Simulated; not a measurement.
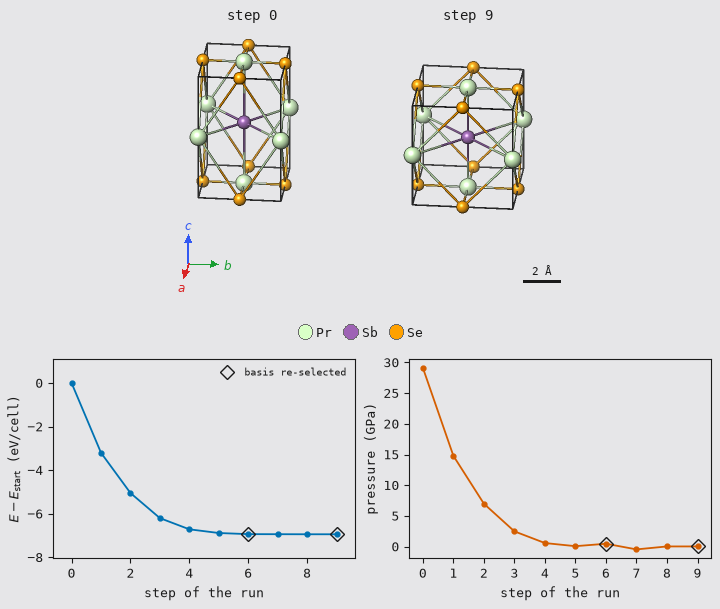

First and last geometry of a relaxation of crystalline Pr$_{2}$SbSe$_{2}$ (a generated structure, set up in P4/mmm) (coarse preliminary run), with the history of the run. Style: ball-and-stick. Shown: the cell of the calculation, from a free direction.

Level of theory: DFT PBE, scalar-relativistic, plane waves, PAW; 4f electrons in the core of a trivalent norm-conserving potential. (plane-wave cutoff 660 eV; k-point mesh 4 × 4 × 4; occupations gaussian; smearing width 0.1 eV; no spin polarisation; cell and atoms relaxed; force threshold 0.04 eV/Å; at most 70 steps)

Question: What do the curves and the structures tell?

Answer: It converged. After 7 accepted moves (9 points after the start) the energy has fallen by 6.943 eV per cell of the calculation. All forces vanish by symmetry, so only the cell relaxes. Pressure: 29.12 GPa at the start and 0.02 GPa at the end. The SCF was repeated twice at an unchanged geometry on a basis and grid sized afresh for the cell, which shifted the energy by 51.6 meV per cell of the calculation at most. No atom moves by more than 0.005 Å relative to the cell. The drawn cell changes as follows: a = b 4.549 → 5.527 Å (+21.5 %), c 7.257 → 5.945 Å (−18.1 %); the volume changes by +20.9 %. Among the contacts that change: Se–Se 3.216 → 3.908 Å, Pr–Sb 3.216 → 3.908 Å, Pr–Sb 3.629 → 2.972 Å, Pr–Se 2.274 → 2.763 Å. The space group stays P4/mmm (No. 123). Cost: 2.3 min on 1 thread of Arm Neoverse V2, with other jobs on the host, peak memory 0.6 GiB.

```json
{"step": "0", "E − E(0), meV/atom": "0.00", "pressure, GPa": "29.12", "volume, Å³/atom": "30.033", "note": ""}
{"step": "1", "E − E(0), meV/atom": "-640.93", "pressure, GPa": "14.78", "volume, Å³/atom": "32.854", "note": ""}
{"step": "2", "E − E(0), meV/atom": "-1010.04", "pressure, GPa": "6.98", "volume, Å³/atom": "35.013", "note": ""}
{"step": "3", "E − E(0), meV/atom": "-1240.32", "pressure, GPa": "2.48", "volume, Å³/atom": "36.331", "note": ""}
{"step": "4", "E − E(0), meV/atom": "-1343.11", "pressure, GPa": "0.57", "volume, Å³/atom": "36.523", "note": ""}
{"step": "5", "E − E(0), meV/atom": "-1377.05", "pressure, GPa": "0.06", "volume, Å³/atom": "36.026", "note": ""}
{"step": "6", "E − E(0), meV/atom": "-1387.37", "pressure, GPa": "0.46", "volume, Å³/atom": "36.026", "note": "same geometry, new basis"}
{"step": "7", "E − E(0), meV/atom": "-1387.97", "pressure, GPa": "-0.46", "volume, Å³/atom": "36.746", "note": ""}
{"step": "8", "E − E(0), meV/atom": "-1388.56", "pressure, GPa": "0.02", "volume, Å³/atom": "36.315", "note": ""}
{"step": "9", "E − E(0), meV/atom": "-1388.56", "pressure, GPa": "0.02", "volume, Å³/atom": "36.315", "note": "same geometry, new basis"}
```
